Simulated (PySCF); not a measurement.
Atomic calculation, with input and output: Lu⁻

Lu⁻, configuration 1s2 2s2 2p6 3s2 3p6 3d10 4s2 4p6 4d10 4f14 5s2 5p6 5d2 6s2, multiplicity 3. Computed at this level: unrestricted M06-2X, x2c-TZVPPall plus 1 even-tempered diffuse shell per l, spin-free X2C-1e, Gaussian nucleus (PySCF).

### The input
```python
from pyscf import gto, scf, dft, mp, cc
import basis_set_exchange as bse
mol = gto.M(atom="Lu 0 0 0", charge=-1, spin=2, symmetry="D2h",
            basis=gto.basis.parse(bse.get_basis("x2c-TZVPPall", elements=["Lu"], fmt="nwchem", augment_diffuse=1)),
            nucmod="G")
mf = dft.UKS(mol, xc="M062X").sfx2c1e()
mf.irrep_nelec = {'Ag': (11, 10), 'B1g': (3, 2), 'B2g': (2, 2), 'B3g': (2, 2), 'Au': (1, 1), 'B1u': (6, 6), 'B2u': (6, 6), 'B3u': (6, 6)}
mf.kernel()
```

The script is an equivalent of what the driver set up; the driver started from orbitals of its own, so the log can be shorter than this script's would be, and it computed the properties (radii, ⟨L²⟩, response) afterwards. It held the occupations shell by shell, which the script's counts by irreducible representation don't always enforce.

### Log (extracts)
```
damping factor = 0
level_shift factor = 0
DIIS = <class 'pyscf.scf.diis.CDIIS'>
diis_start_cycle = 1
diis_space = 10
diis_damp = 0
SCF conv_tol = 1e-09
SCF conv_tol_grad = None
number electrons alpha = 37  beta = 35
XC functionals = M062X
    Y. Zhao and D. G. Truhlar.,  Theor. Chem. Acc. 120, 215 (2008)
    Y. Zhao and D. G. Truhlar.,  Theor. Chem. Acc. 120, 215 (2008)
cycle= 1 E= -14564.8151319021  delta_E= -0.0333  |g|= 0.123  |ddm|= 0.562
cycle= 2 E= -14564.8114601816  delta_E= 0.00367  |g|= 0.081  |ddm|= 0.542
cycle= 3 E= -14564.8171889652  delta_E= -0.00573  |g|= 0.0707  |ddm|= 0.45
cycle= 4 E= -14564.8201937762  delta_E= -0.003  |g|= 0.00652  |ddm|= 0.14
cycle= 5 E= -14564.8202710764  delta_E= -7.73e-05  |g|= 0.00115  |ddm|= 0.0589
cycle= 6 E= -14564.8202777999  delta_E= -6.72e-06  |g|= 0.000571  |ddm|= 0.0301
cycle= 7 E= -14564.8202794235  delta_E= -1.62e-06  |g|= 0.000135  |ddm|= 0.0172
cycle= 8 E= -14564.8202797174  delta_E= -2.94e-07  |g|= 0.000124  |ddm|= 0.00468
cycle= 9 E= -14564.8202795044  delta_E= 2.13e-07  |g|= 7.81e-05  |ddm|= 0.00154
cycle= 10 E= -14564.8202794042  delta_E= 1e-07  |g|= 2.04e-05  |ddm|= 0.00222
cycle= 11 E= -14564.8202794073  delta_E= -3.11e-09  |g|= 1.61e-05  |ddm|= 0.000335
cycle= 12 E= -14564.8202794118  delta_E= -4.57e-09  |g|= 1.3e-05  |ddm|= 0.000679
cycle= 13 E= -14564.8202794143  delta_E= -2.5e-09  |g|= 2.15e-06  |ddm|= 0.000802
cycle= 14 E= -14564.8202794145  delta_E= -1.22e-10  |g|= 1.45e-06  |ddm|= 0.000134
converged SCF energy = -14564.8202794145  <S^2> = 2.0243174  2S+1 = 3.016168
```

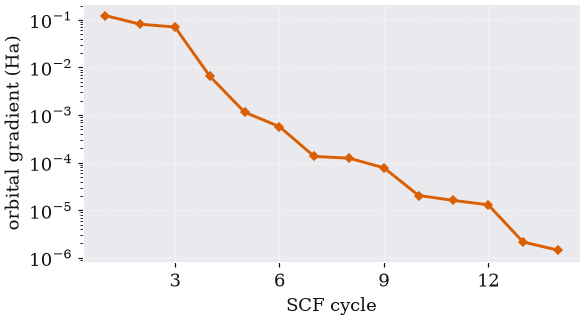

Figure 1. Convergence: orbital gradient against the SCF cycle. The residual falls at every step. It goes from 0.12 to 1.5×10⁻⁶ in 14 steps.

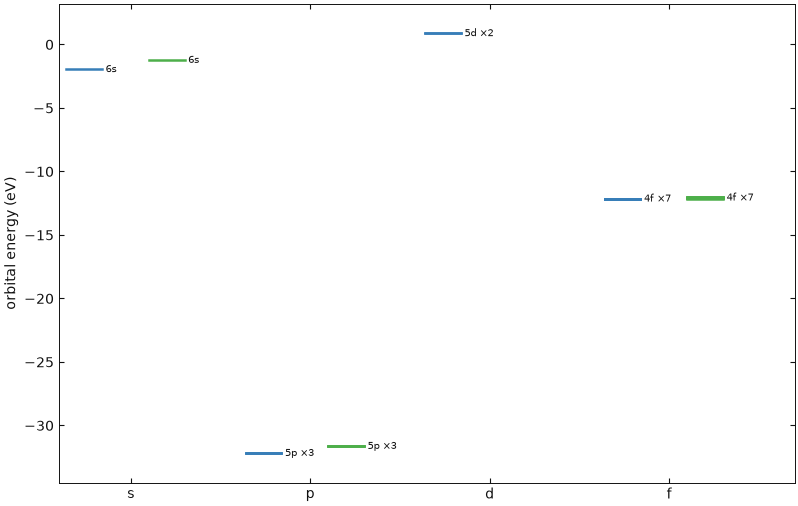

Figure 2. Orbital energies of the mean field, from the top down to −32.2 eV, by angular momentum, α spin at the left of each column and β at the right; ×n counts the orbitals under one label. The highest filled orbital is 5d α at 0.875 eV, the lowest empty one p β at 1.91 eV. A filled level above zero isn't a property of the atom (see the remarks).

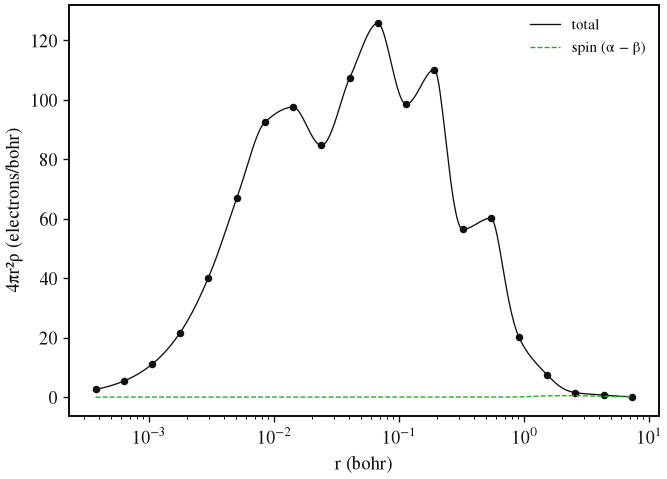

Figure 3. Spherically averaged radial density 4πr²ρ of the mean field and its spin part; markers are the stored points, which are sparse, and the line is a monotone interpolation between them. The largest stored value is 126 electrons/bohr at r = 0.068 bohr. Root-mean-square radii of the shells: 4d 0.593, 4f 0.818, 5s 1.25, 5p 1.48, 6s 4.52, 5d 6.65 bohr. That of 5d is set by the basis, since the level lies above zero.

### Summary

| quantity | value |
| --- | --- |
| outcome | converged; a filled orbital lies above zero |
| total energy | −14564.8203 hartree |
| ⟨S²⟩ | 2.024 |
| ⟨L²⟩ | 12.01 |
| SCF iterations | 14 |
| hardware | 1 CPU thread, shared host |
| CPU time | 19 s (integrals apart) |

### Remarks

The highest filled orbital (5d, 0.875 eV) lies above zero. That is common for anions, where the functional's self-interaction leaves the outer electrons unbound; only the finite basis holds them, so such levels depend on it. Radii and densities are those of the two-component orbitals, without the picture-change correction, so the innermost s shells come out slightly too small (about 1 % for 1s near Z = 40, more for heavier atoms).
